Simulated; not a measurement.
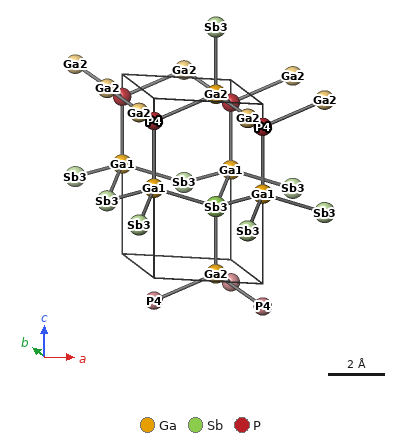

Figure 1. The structure as given in the input (ball-and-stick view of the cell of the calculation, seen slightly off an axis; neighbours outside the cell are drawn fainter; atoms are numbered from 1 in the order of the input). An atom can appear more than once, as a periodic image. Near neighbours in the periodic cell (some may lie outside the picture): Ga has 1 P at 2.49 Å and 3 Sb at 2.48 Å; Ga has 3 P at 2.48 Å and 1 Sb at 2.49 Å; Sb has 4 Ga at 2.48 to 2.49 Å; P has 4 Ga at 2.48 to 2.49 Å.

# Run report: Ga₂SbP, single-point calculation

- system: Ga₂SbP (4 atoms in the cell)
- method: DFT PBE, scalar-relativistic, plane waves, PAW, no spin polarisation

Figures and captions count atoms from 1; the log counts them from 0 in places.

### Input file
```yaml
crystal:
  lattice:
    - [4.0424290957, 0.0, 0.0]
    - [-2.0212145479, 3.5008462899, 0.0]
    - [0.0, 0.0, 6.6637961543]
  atoms:
    - { symbol: Ga, position: [0.0, 0.0, 0.50005449] }
    - { symbol: Ga, position: [0.6666666667, 0.3333333333, 5.449e-05] }
    - { symbol: Sb, position: [0.6666666667, 0.3333333333, 0.37394551] }
    - { symbol: P, position: [0.0, 0.0, 0.87394551] }
basis:
  ecutwfc: 420
kpoints:
  mp_grid: { grid: [6, 6, 4] }
hamiltonian:
  xc: pbe
scf:
  occupations: { method: gaussian, width: 0.1 }
output:
  forces: true
  stress: true
  eigenvalues: true
```

Machine: 4 threads of Oxide Virtual Turin-like (Zen 5), 32 GiB of memory available, shared host.

Launched with:
```bash
dft run input.yaml --threads 4 --pin off --max-ram 12288MiB --backend cpu --events-out ev --progress --plain --runs-dir out
```

### Log
```
Engine: dft, x86_64-unknown-linux-gnu
Pseudopotentials: kind: paw
Pseudopotential: Ga, paw, valence charge 13, recommended cutoff 420 eV (normal), Ga.paw
Pseudopotential: Sb, paw, valence charge 15, recommended cutoff 420 eV (normal), Sb.paw
Pseudopotential: P, paw, valence charge 5, recommended cutoff 420 eV (normal), P.paw
Functional definition: PBE
  parameter kappa = 0.804
  parameter beta = 0.06672455060314922
  exchange = pbe_x(kappa = kappa, mu = beta*pi^2/3)
  correlation = pbe_c(beta = beta)
Crystal: 4 atoms, lattice volume = 94.306 Å³
Basis set: ecut = 420 eV, 1811 PW (Γ), exchange–correlation on 60×60×90 points (8 copies of the dense FFT grid, shifted against one another)
Bands: 28, of which v1, the nominal top of the filled ones, is band 23 counted from 1 (22 counted from 0)
Symmetry: 6 space group operations
Space group: P3m1 (ITA 156), of the structure as read, at distance tolerance 4.6e-5 Å
k-points: 24 of 144 (time reversal used)
Non-local potential: Ga, projectors of the file, l = 0: 2, l = 1: 2, l = 2: 3, l = 3: 1
Non-local potential: Sb, projectors of the file, l = 0: 2, l = 1: 2, l = 2: 2, l = 3: 2
Non-local potential: P, projectors of the file, l = 0: 2, l = 1: 2, l = 2: 2
PAW form: soft (Blöchl's): semilocal exchange-correlation on the pseudo side does not see the compensation charge
PAW one-centre angular grid: Ga, 590 points (default); XC on 64 Gauss nodes
PAW one-centre angular grid: Sb, 590 points (default); XC on 64 Gauss nodes
PAW one-centre angular grid: P, 110 points (default); XC on 64 Gauss nodes
Initial density: superposition of atomic densities (neutral atoms: chi_scale 0, normalization atom), corrected by the library's trained network
Initial wavefunctions: pseudopotential atomic-orbital guess
Functional: x = pbe(κ = 0.804, μ = 0.2195149727645171), c = pbe(β = 0.06672455060314922)
SCF iter   1: F=—  HF=-14806.613117 eV  |F-HF|=—  |Δ(HF+E_count)|=         —  Δρ=1.70e-3  dr2=5.82e-3  ethr=1.77e-3  ⟨swp⟩=6.6  Hψ=3099  notcnv=0
preconditioner: auto → Resta (q_TF=auto, 2.421 Å⁻¹)  ε∞=3.7  [insulator: Δε(μ)=0.246 eV  Ē_g=13.978 eV  σ=0.100 eV  W_gap=0.91  n_scr=22 (ndim 8)  ℏωp=22.9 eV  f_vac=0.046  D(μ)=0.05/eV (n_scr^D=0)  ε∞_Penn≈3.7]
SCF iter   2: F=—  HF=-14806.608634 eV  |F-HF|=—  |Δ(HF+E_count)|=   4.48e-3  Δρ=8.85e-4  dr2=1.19e-3  ethr=1.27e-5  ⟨swp⟩=2.0  Hψ=1415  notcnv=0
SCF iter   3: F=—  HF=-14806.608476 eV  |F-HF|=—  |Δ(HF+E_count)|=   1.58e-4  Δρ=3.94e-4  dr2=2.33e-4  ethr=2.58e-6  ⟨swp⟩=2.0  Hψ=1080  notcnv=0
SCF iter   4: F=—  HF=-14806.608491 eV  |F-HF|=—  |Δ(HF+E_count)|=   1.55e-5  Δρ=1.64e-4  dr2=3.53e-5  ethr=5.07e-7  ⟨swp⟩=2.0  Hψ=1082  notcnv=0
SCF iter   5: F=—  HF=-14806.608519 eV  |F-HF|=—  |Δ(HF+E_count)|=   2.77e-5  Δρ=7.04e-5  dr2=7.09e-6  ethr=7.68e-8  ⟨swp⟩=2.0  Hψ=854  notcnv=0
SCF iter   6: F=—  HF=-14806.608528 eV  |F-HF|=—  |Δ(HF+E_count)|=   8.72e-6  Δρ=2.04e-5  dr2=6.63e-7  ethr=1.54e-8  ⟨swp⟩=2.0  Hψ=1082  notcnv=0
SCF iter   7: F=-14806.608529 eV  HF=-14806.608529 eV  |F-HF|=1.12e-8  |Δ(HF+E_count)|=   8.59e-7  Δρ=7.43e-6  dr2=4.30e-8  ethr=2.17e-10  ⟨swp⟩=9.0  Hψ=3561  notcnv=0
SCF 1 converged in 7 iterations: F = -14806.608529 eV  dr2 = 4.30e-8
  greatest PAW one-centre occupation: 0.996 electrons in one spin orbital (limit 2), on the Sb atom at site 2 (counted from 0), in its partial waves of l = 2
```

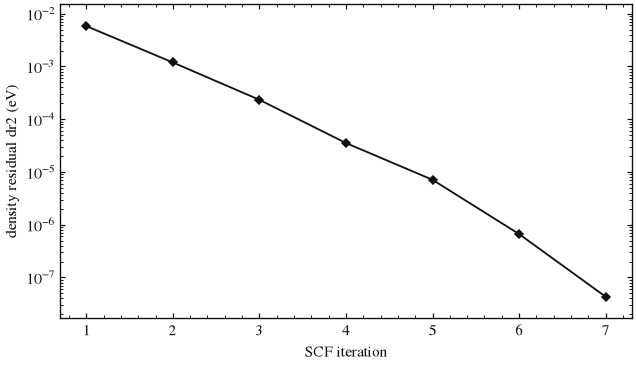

Figure 2. Convergence of the self-consistent field: density residual dr2 against the SCF iteration. The residual falls at every step.

```
SCF converged after 7 iterations
Free energy (F): -14806.608529 eV
Harris-Foulkes:  -14806.608529 eV  (|F-HF|=1.12e-8)
Internal energy: -14806.608130 eV  (E = F + TS)
E sigma→0 (E₀):  -14806.608330 eV
Entropy (-TS):   -0.000398 eV (-0.100 meV/atom)
Fermi energy:    8.209033 eV
--- Per-component energies (eV) ---
  E_band       = -303.686874
  E_kinetic    = 511.093684
  E_local      = -6296.569774  (includes V_loc(G=0)·N_el)
  E_nonlocal   = 1246.393266
  E_hartree    = 2917.953986
  E_xc         = -338.892081
  E_vxc        = -274.123614  (∫ρ·V_xc dr)
  E_paw        = -9123.443308  (= ΣΔE_a)
  E_vpaw       = -1326.390649  (= ΣTr[D̂ρ^β])
  E_aug_tail   = -0.000234  (compensation charges beyond the density's cutoff)
  E_ewald      = -3723.143670
  E_smearing   = -0.000398  (= −TS)
  E_closure    = -0.000000  (closes the sum)
  Σ components = -14806.608529   (vs F -14806.608529, Δ=0.00e0)
--- Forces (eV/Å), atoms counted from 1 ---
  atom   1  Ga     0.00000000    -0.00000000     1.87924544
  atom   2  Ga    -0.00000000     0.00000000    -1.88411899
  atom   3  Sb    -0.00000000    -0.00000000     0.14438108
  atom   4  P      0.00000000     0.00000000    -0.13948125
  max |Σ_I F_I| component: 2.63e-5 eV/Å
--- Stress (GPa, compression-positive) ---
        6.084641      -0.000000       0.000000
       -0.000000       6.084641      -0.000000
        0.000000      -0.000000       5.474135
  P = ⅓ Tr σ = 5.8811 GPa (58.811 kbar)
--- Band table (eV; the first three rows and the last of 24) ---
  k-point 0: bands = ["-20.8290", "-20.8169", "-20.8169", "-20.7807", "-20.7807", "-7.0975", "-7.0872", "-7.0872", "-7.0172", "-6.9980", "-6.9980", "-6.9494", "-6.9494", "-6.9078", "-6.9078", "-4.3214", "-2.4230", "1.2317", "6.6393", "6.6393", "7.7440", "8.0955", "8.0955", "8.2964", "9.6100", "11.0411", "11.0411", "11.4152"]
  k-point 1: bands = ["-20.8290", "-20.8169", "-20.8169", "-20.7807", "-20.7807", "-7.0934", "-7.0872", "-7.0872", "-7.0217", "-6.9981", "-6.9981", "-6.9495", "-6.9495", "-6.9077", "-6.9077", "-4.1465", "-2.8571", "2.0223", "5.9833", "6.7633", "6.7633", "7.8631", "7.8631", "8.7871", "10.2352", "11.2906", "11.2906", "11.7282"]
  k-point 2: bands = ["-20.8290", "-20.8169", "-20.8169", "-20.7807", "-20.7807", "-7.0887", "-7.0873", "-7.0873", "-7.0267", "-6.9982", "-6.9982", "-6.9495", "-6.9495", "-6.9076", "-6.9076", "-3.7722", "-3.4382", "3.5090", "4.1254", "6.9564", "6.9564", "7.5722", "7.5722", "9.1014", "9.8700", "11.7931", "11.7931", "11.9992"]
  k-point 23: bands = ["-20.8222", "-20.8169", "-20.8143", "-20.7786", "-20.7785", "-7.1652", "-7.0547", "-7.0507", "-7.0194", "-7.0107", "-6.9798", "-6.9705", "-6.9470", "-6.9093", "-6.8979", "-1.8370", "-1.5549", "0.9308", "1.3767", "3.8404", "4.2676", "6.0617", "6.3067", "9.5810", "10.2114", "12.0527", "12.6112", "13.3254"]
```

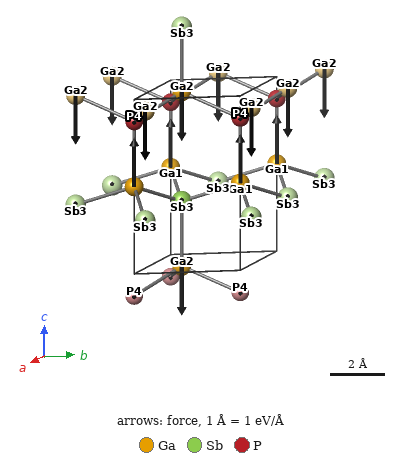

Figure 3. Forces on the atoms as black arrows (ball-and-stick view of the cell of the calculation, seen slightly off an axis; neighbours outside the cell are drawn fainter; atoms are numbered from 1 in the order of the input). The largest act on Ga1, Ga2 (1.88 eV/Å). The geometry is not a stationary point of this energy.

### Results in brief

| quantity | value |
| --- | --- |
| outcome | converged |
| space group (tolerance 0.01 Å) | P3m1 (156) |
| electrons treated | 46 |
| free energy | −14806.6085 eV |
| Fermi energy | 8.209 eV |
| gap on the k-point mesh | 0.20 eV |
| pressure | 5.88 GPa |
| largest force (length of the vector) | 1.884 eV/Å |
| wall time | 1.8 s (CPU time 5.9 s) |
| peak memory | 0.43 GiB |

### Remarks

The cell is under a pressure of 5.9 GPa at this level, so it is not at its equilibrium volume.
